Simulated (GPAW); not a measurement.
# BP (honeycomb monolayer): G0W0 on several meshes in GPAW

Wanted: mesh dependence and cost of G0W0 for BP (honeycomb monolayer).

Program: GPAW 26.7.0. Level of theory: PBE and many-body steps on it, plane waves. Results are calculated unless marked as measured.

### 1. Starting point

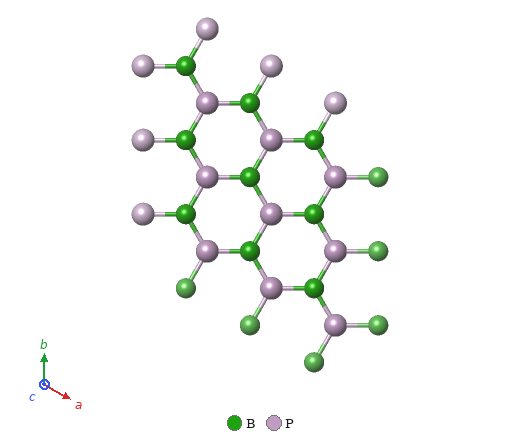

Start, viewed from above; boron green, phosphorus pink. 3×3×1 cells are drawn. Some periodic images of atoms are drawn too.

The cell holds 2 atoms: 1 B and 1 P. Its edges and angles: a = 3.216 Å, b = 3.216 Å, c = 11.400 Å, α = 90.0°, β = 90.0°, γ = 120.0°. Vacuum lies along c.

As a file:

```
B P
1.0
     3.21618    0.00000    0.00000
    -1.60809    2.78529    0.00000
     0.00000    0.00000   11.40000
B P
1 1
Direct
  0.33333 0.66667 0.50000
  0.66667 0.33333 0.50000
```

The structure was relaxed with PBE. The runs that relaxed it are not among those shown.

### 2. Empty states on the mesh, 12×12×1 mesh, 241 bands

This step: GPAW 26.7.0; DFT, PBE, plane waves, PAW.

The sums over transitions need many empty states on a uniform mesh; this step solves for them.

The input, run.py:

```python
import json
import numpy as np
from gpaw.mpi import world
from gpaw import GPAW

calc = GPAW('gs.gpw').fixed_density(kpts={'size': (12, 12, 1), 'gamma': True},
    nbands=281,
    convergence={'bands': 241},
    txt='nscf.txt')
calc.write('full.gpw', mode='all')
res = {}
kpts = calc.get_ibz_k_points()
res['kpts'] = kpts
res['eigenvalues'] = [calc.get_eigenvalues(kpt=k) for k in range(len(kpts))]
res['n_electrons'] = calc.get_number_of_electrons()

if world.rank == 0:
    with open('result.json', 'w') as f:
        json.dump(res, f, default=lambda x: x.tolist())
```

Started as:

```bash
$ mpirun -n 8 gpaw python run.py
```

Numbers of over 12 decimals in the logs are rounded to 6 here.

The program printed:

```text
Diagonalizing LCAO Hamiltonian
Converting LCAO to pw mode
convergence criteria:
- Maximum integral of absolute [eigenst]ate change: 4e-08 eV^2 / valence electron
maximum number of iterations: 100

SCF iterations
|iter     |     time |      energy | eigst |  dens |
|iter:   1|  |             | +5.16 |       |
|iter:   2|  |             | +3.99 |       |
|iter:   3|  |             | +2.88 |       |
[...]
|iter:  16|  |             | -6.88 |       |
|iter:  17|  |             | -7.24 |       |
|iter:  18|  |             | -7.52c|       |
SCF steps: 18
  __  _  _
 | _ |_)|_||  |
 |__||  | ||/\| - 26.7.0

Input parameters:
  mode=PW(ecut=600.0),
  convergence={'bands': 241},
  gpts=array([20, 20, 70]),
  kpts=MonkhorstPack(size=(12, 12, 1), gamma=True),
  maxiter=100,
  nbands=281,
  occupations=Occupations(name='fermi-dirac', width=0.001, fixmagmom=False),
  parallel={},
  xc=XC(name='PBE')
# Writing to full.gpw (mode='all')
  [... matrices ...]

timing:  # [seconds]
  Total: 0.392  # ━━━━━━━━━━━━━━━━━━━━━━━━━━━━━━━━━━━━━━━━━━━━━━━━━━━━━━━━━━━
```

It took 82 s on 8 MPI ranks of AMD EPYC 7R43, shared host; peak memory 1.8 GiB.

Numbers from this step:

```
gap                                                           : 0.8981 eV
k of the valence top                                          : 0.3333, 0.3333, 0
k of the conduction bottom                                    : 0.3333, 0.3333, 0
least direct gap                                              : 0.8981 eV
k points computed                                             : 19
lowest point of the top converged band, above the valence top : 97.4385 eV
```

On this mesh the gap is 0.898 eV.

### 3. 12×12×1

Now the one-shot GW correction: screening in the RPA, then the self-energy of the levels asked for.

This step: G0W0 on PBE, plane waves, PAW.

The input, run.py:

```python
import json
import numpy as np
from gpaw.mpi import world
from gpaw.response.g0w0 import G0W0

gw = G0W0('full.gpw',
    filename='gw',
    kpts=[0, 9],
    bands=(2, 6),
    ecut=60,
    nbands=107,
    truncation='2D',
    integrate_gamma='sphere',
    q0_correction=True,
    frequencies={'type': 'nonlinear', 'domega0': 0.15, 'omega2': 15.0},
    eta=0.1,
    nblocksmax=True)
gw.calculate()
res = {mode: {k: v for k, v in r.items() if k != 'sigma_eskwn'}
       for mode, r in gw.all_results.items()}

if world.rank == 0:
    with open('result.json', 'w') as f:
        json.dump(res, f, default=lambda x: x.tolist())
```

Started as:

```bash
$ mpirun -n 8 gpaw python run.py
```

The program printed:

```text
Using integrator: PointIntegrator
NonLinearFrequencyDescriptor(from 0.000 to 75.270 eV, 164 points)
Nonperiodic BCs:  [False False  True]
Using integrator: PointIntegrator
NonLinearFrequencyDescriptor(from 0.000 to 75.270 eV, 164 points)
Nonperiodic BCs:  [False False  True]
Applying analytical 2D correction to W:
    Evaluating Gamma point contribution to W on a 11x11x1 grid
  ___  _ _ _
 |   || | | |
 | | || | | |
 |__ ||_____|
 |___|

BZ k-points: Symmetries present (total): 12

  [... matrices ...]
144 k-points: 12 x 12 x 1 Monkhorst-Pack grid + [1/24,1/24,0.000000]
19 k-points in the irreducible part of the Brillouin zone
       k-points in crystal coordinates                weights
   0:    -0.00000000   -0.00000000    0.00000000          1/144
   1:     0.08333333   -0.00000000    0.00000000          6/144
   2:     0.16666667   -0.08333333    0.00000000          6/144
   3:     0.16666667   -0.00000000    0.00000000          6/144
   4:     0.25000000   -0.08333333    0.00000000         12/144
   5:     0.25000000   -0.00000000    0.00000000          6/144
   6:     0.33333333   -0.16666667    0.00000000          6/144
   7:     0.33333333   -0.08333333    0.00000000         12/144
   8:     0.33333333   -0.00000000    0.00000000          6/144
   9:     0.33333333    0.33333333    0.00000000          2/144
          ...
  18:     0.50000000    0.50000000    0.00000000          3/144

Distributing spins, k-points and bands (1 x 2 x 4) over 1 process
Number of blocks: 8

Quasi particle states:
k-points (IBZ indices): [0, 9]
Band range: (2, 6)
  [... matrices ...]
Computational parameters:
Plane wave cut-off: 60 eV
Number of bands: 107
Coulomb cutoff: 2D
Broadening: 0.1 eV

fxc modes: GW
Kernel: RPA
Using full-frequency real axis integration
Summing all q:

Calculating screened Coulomb potential
2D Coulomb truncation
NonLinearFrequencyDescriptor(from 0.000 to 75.270 eV, 164 points)
Removing empty qpoint cache files...

Calculating chi0 body with:
    Ground state adapter containing:
    Number of spins: 1
    Number of kpoints: 144
    Number of irreducible kpoints: 19
    Number of completely occupied states: 4
    Number of partially occupied states: 4
    Occupied states memory: 1.708984375 M / cpu

    Linear response parametrization:
    q_c: [-2.0816681711721685e-17, -2.0816681711721685e-17, 0.0]
    Number of frequency points: 164
    Planewave cutoff: 60.0
    Number of bands: 107
    Number of planewaves: 99
    Broadening (eta): 0.1
    comm.size: 8
    kncomm.size: 1
    blockcomm.size: 8

    Memory estimate of potentially large arrays:
        chi0_wGG: 3.065804 M / cpu
Integrating chi0 body.

Symmetries of q_c:
    Direct symmetries (Uq -> q): 12
    Indirect symmetries (TUq -> q): 12
In total 24 allowed symmetries.

  [... matrices ...]
19 groups of equivalent kpoints. 86.805556% reduction.

Integral kind: spectral function
Integrating chi0 head and wings.

Symmetries of q_c:
    Direct symmetries (Uq -> q): 12
    Indirect symmetries (TUq -> q): 12
In total 24 allowed symmetries.

  [... matrices ...]
19 groups of equivalent kpoints. 86.805556% reduction.

Integral kind: spectral function wings

Calculating chi0 body with:
    Ground state adapter containing:
    Number of spins: 1
    Number of kpoints: 144
    Number of irreducible kpoints: 19
    Number of completely occupied states: 4
    Number of partially occupied states: 4
[... the further q-points ...]

Results:
f:      Occupation numbers
eps:     KS-eigenvalues [eV]
vxc:     KS vxc [eV]
exx:     Exact exchange [eV]
sigma:   Self-energies [eV]
dsigma:  Self-energy derivatives
Z:       Renormalization factors
qp:      QP-energies [eV]

k-point 0 (0): (-0.000, -0.000, 0.000)                GW
band       f     eps     vxc     exx   sigma  dsigma       Z      qp
                                                                   GW
   2   1.000  -3.800 -15.123 -17.665   2.023  -0.447   0.691  -4.158
   3   1.000  -3.800 -15.123 -17.665   2.023  -0.447   0.691  -4.158
   4   0.000   1.575  -3.949  -1.531  -2.226  -0.324   0.755   1.721
   5   0.000   2.503 -13.212  -7.748  -3.961  -0.496   0.669   3.508

k-point 1 (9): (0.333, 0.333, 0.000)                GW
band       f     eps     vxc     exx   sigma  dsigma       Z      qp
                                                                   GW
   2   1.000  -8.388 -13.216 -17.539   3.640  -0.662   0.602  -8.799
   3   1.000  -2.133 -12.728 -13.385   0.226  -0.451   0.689  -2.431
   4   0.000  -1.235 -11.017  -7.796  -2.436  -0.466   0.682  -0.699
   5   0.000   4.251  -7.767  -3.412  -3.701  -0.309   0.764   4.751
```

It took 2.4 min on 8 MPI ranks; peak memory 3.1 GiB.

This step gave:

```yaml
g0w0_gap_on_the_points_computed: 1.731 eV
least_direct_g0w0_gap_on_the_computed_points: 1.731 eV
z_at_the_valence_top: 0.6892
z_at_the_conduction_bottom: 0.6823
starting_gap_on_the_mesh: 0.8981 eV
k_of_the_valence_top: 0.3333, 0.3333, 0
k_of_the_conduction_bottom: 0.3333, 0.3333, 0
```

The gap on the mesh goes from 0.90 eV to 1.73 eV, a correction of +0.83 eV.

### 4. Empty states on the mesh, 9×9×1 mesh, 117 bands

This step: DFT, PBE, plane waves, PAW.

The input, run.py:

```python
import json
import numpy as np
from gpaw.mpi import world
from gpaw import GPAW

calc = GPAW('gs.gpw').fixed_density(kpts={'size': (9, 9, 1), 'gamma': True},
    nbands=136,
    convergence={'bands': 117},
    txt='nscf.txt')
calc.write('full.gpw', mode='all')
res = {}
kpts = calc.get_ibz_k_points()
res['kpts'] = kpts
res['eigenvalues'] = [calc.get_eigenvalues(kpt=k) for k in range(len(kpts))]
res['n_electrons'] = calc.get_number_of_electrons()

if world.rank == 0:
    with open('result.json', 'w') as f:
        json.dump(res, f, default=lambda x: x.tolist())
```

Started as:

```bash
$ mpirun -n 8 gpaw python run.py
```

The program printed:

```text
Diagonalizing LCAO Hamiltonian
Converting LCAO to pw mode
convergence criteria:
- Maximum integral of absolute [eigenst]ate change: 4e-08 eV^2 / valence electron
maximum number of iterations: 100

SCF iterations
|iter     |     time |      energy | eigst |  dens |
|iter:   1|  |             | +4.76 |       |
|iter:   2|  |             | +3.53 |       |
|iter:   3|  |             | +2.41 |       |
[...]
|iter:  13|  |             | -6.68 |       |
|iter:  14|  |             | -7.05 |       |
|iter:  15|  |             | -7.50c|       |
SCF steps: 15
  __  _  _
 | _ |_)|_||  |
 |__||  | ||/\| - 26.7.0

Input parameters:
  mode=PW(ecut=600.0),
  convergence={'bands': 117},
  gpts=array([20, 20, 70]),
  kpts=MonkhorstPack(size=(9, 9, 1), gamma=True),
  maxiter=100,
  nbands=136,
  occupations=Occupations(name='fermi-dirac', width=0.001, fixmagmom=False),
  parallel={},
  xc=XC(name='PBE')
# Writing to full.gpw (mode='all')
  [... matrices ...]

timing:  # [seconds]
  Total: 0.192  # ━━━━━━━━━━━━━━━━━━━━━━━━━━━━━━━━━━━━━━━━━━━━━━━━━━━━━━━━━━━
```

Elapsed: 20 s, on 8 MPI ranks; peak memory 1.5 GiB.

This step gave:

- gap: 0.8981 eV
- k of the valence top: 0.3333, 0.3333, 0
- k of the conduction bottom: 0.3333, 0.3333, 0
- least direct gap: 0.8981 eV
- k points computed: 12
- lowest point of the top converged band, above the valence top: 60.0318 eV

On this mesh the gap is 0.898 eV.

### 5. 9×9×1

This step: G0W0 on PBE, plane waves, PAW.

The input, run.py:

```python
import json
import numpy as np
from gpaw.mpi import world
from gpaw.response.g0w0 import G0W0

gw = G0W0('full.gpw',
    filename='gw',
    kpts=[0, 6],
    bands=(2, 6),
    ecut=60,
    nbands=107,
    truncation='2D',
    integrate_gamma='sphere',
    q0_correction=True,
    frequencies={'type': 'nonlinear', 'domega0': 0.15, 'omega2': 15.0},
    eta=0.1,
    nblocksmax=True)
gw.calculate()
res = {mode: {k: v for k, v in r.items() if k != 'sigma_eskwn'}
       for mode, r in gw.all_results.items()}

if world.rank == 0:
    with open('result.json', 'w') as f:
        json.dump(res, f, default=lambda x: x.tolist())
```

Started as:

```bash
$ mpirun -n 8 gpaw python run.py
```

The program printed:

```text
Using integrator: PointIntegrator
NonLinearFrequencyDescriptor(from 0.000 to 75.270 eV, 164 points)
Nonperiodic BCs:  [False False  True]
Using integrator: PointIntegrator
NonLinearFrequencyDescriptor(from 0.000 to 75.270 eV, 164 points)
Nonperiodic BCs:  [False False  True]
Applying analytical 2D correction to W:
    Evaluating Gamma point contribution to W on a 15x15x1 grid
  ___  _ _ _
 |   || | | |
 | | || | | |
 |__ ||_____|
 |___|

BZ k-points: Symmetries present (total): 12

  [... matrices ...]
81 k-points: 9 x 9 x 1 Monkhorst-Pack grid
12 k-points in the irreducible part of the Brillouin zone
       k-points in crystal coordinates                weights
   0:     0.00000000    0.00000000    0.00000000          1/81
   1:     0.11111111    0.00000000    0.00000000          6/81
   2:     0.22222222   -0.11111111    0.00000000          6/81
[...]
9:     0.44444444    0.00000000    0.00000000          6/81
          ...
  11:     0.44444444    0.44444444    0.00000000          6/81

Distributing spins, k-points and bands (1 x 2 x 4) over 1 process
Number of blocks: 8

Quasi particle states:
k-points (IBZ indices): [0, 6]
Band range: (2, 6)
  [... matrices ...]
Computational parameters:
Plane wave cut-off: 60 eV
Number of bands: 107
Coulomb cutoff: 2D
Broadening: 0.1 eV

fxc modes: GW
Kernel: RPA
Using full-frequency real axis integration
Summing all q:

Calculating screened Coulomb potential
2D Coulomb truncation
NonLinearFrequencyDescriptor(from 0.000 to 75.270 eV, 164 points)
Removing empty qpoint cache files...

Calculating chi0 body with:
    Ground state adapter containing:
    Number of spins: 1
    Number of kpoints: 81
    Number of irreducible kpoints: 12
    Number of completely occupied states: 4
[...]
q_c: [0.0, 0.0, 0.0]
    Number of frequency points: 164
    Planewave cutoff: 60.0
    Number of bands: 107
    Number of planewaves: 99
    Broadening (eta): 0.1
    comm.size: 8
    kncomm.size: 1
    blockcomm.size: 8

    Memory estimate of potentially large arrays:
        chi0_wGG: 3.065804 M / cpu
Integrating chi0 body.

Symmetries of q_c:
    Direct symmetries (Uq -> q): 12
    Indirect symmetries (TUq -> q): 12
In total 24 allowed symmetries.

  [... matrices ...]
12 groups of equivalent kpoints. 85.185185% reduction.

Integral kind: spectral function
Integrating chi0 head and wings.

Symmetries of q_c:
    Direct symmetries (Uq -> q): 12
    Indirect symmetries (TUq -> q): 12
In total 24 allowed symmetries.

  [... matrices ...]
12 groups of equivalent kpoints. 85.185185% reduction.

Integral kind: spectral function wings

Calculating chi0 body with:
    Ground state adapter containing:
    Number of spins: 1
    Number of kpoints: 81
    Number of irreducible kpoints: 12
    Number of completely occupied states: 4
    Number of partially occupied states: 4
    Occupied states memory: 1.708984375 M / cpu

[... the further q-points ...]

Results:
f:      Occupation numbers
eps:     KS-eigenvalues [eV]
vxc:     KS vxc [eV]
exx:     Exact exchange [eV]
sigma:   Self-energies [eV]
dsigma:  Self-energy derivatives
Z:       Renormalization factors
qp:      QP-energies [eV]

k-point 0 (0): (0.000, 0.000, 0.000)                GW
band       f     eps     vxc     exx   sigma  dsigma       Z      qp
                                                                   GW
   2   1.000  -3.800 -15.123 -17.667   2.013  -0.467   0.682  -4.162
   3   1.000  -3.800 -15.123 -17.667   2.013  -0.467   0.682  -4.162
   4   0.000   1.575  -3.949  -1.531  -2.257  -0.360   0.735   1.694
[...]
k-point 1 (6): (0.333, 0.333, 0.000)                GW
band       f     eps     vxc     exx   sigma  dsigma       Z      qp
                                                                   GW
[...]
4   0.000  -1.235 -11.017  -7.736  -2.488  -0.479   0.676  -0.698
   5   0.000   4.251  -7.767  -3.414  -3.673  -0.375   0.727   4.745
```

Elapsed: 50 s, on 8 MPI ranks; peak memory 2.8 GiB.

Numbers from this step:

| Quantity | Value |
| --- | --- |
| G0W0 gap on the points computed | 1.733 eV |
| least direct G0W0 gap on the computed points | 1.733 eV |
| Z at the valence top | 0.6805 |
| Z at the conduction bottom | 0.6762 |
| starting gap on the mesh | 0.8981 eV |
| k of the valence top | 0.3333, 0.3333, 0 |
| k of the conduction bottom | 0.3333, 0.3333, 0 |

Against G0W0 in GPAW (12×12×1 mesh, 107 bands, screening to 60 eV, full frequency, Hilbert transform), the gap moves by +0.002 eV.

### 6. Side by side

Times are wall times on 8 MPI ranks of AMD EPYC 7R43, shared host, good to a factor of about two.

```
    run     mesh  bands  screening cutoff (eV)  DFT gap (eV)  gap on the mesh (eV)  direct (eV)     time
12×12×1  12×12×1    107                     60         0.898                 1.731        1.731  2.4 min
  9×9×1    9×9×1    107                     60         0.898                 1.733        1.733     50 s
```

### 7. Outcome

| Item | Value |
| --- | --- |
| 12×12×1 | 1.731 eV |
| 9×9×1 | 1.733 eV |
| known limits | not at the basis limit |

What this shows: 9×9×1: +0.002 eV against 12×12×1. Bands and cutoff are finite, so the gap is not at the basis limit. The miss can reach some tenths of an eV and take either sign; the mesh is an error of its own. These stock PAW sets were not made for GW. In the G0W0 runs levels were corrected at 2 k points alone, so a gap called «on the mesh» is the least over those, and an edge elsewhere would be missed.

[Paths, hosts, dates, memory and timing lines, banners, echoed tables and standing remarks are left out of the program output.]

[Logs are printed without paths, hosts, clocks, repeated set-up lines and the standing remarks that a program may print on its own settings, such as how far it seeks lower states.]

[Runs of the session that timed out or met a known fault of the program may be left out.]

[Hosts, paths, dates, database ids (printed as entryN), source tags and the programs' standing remarks are cut or masked in the printed files.]
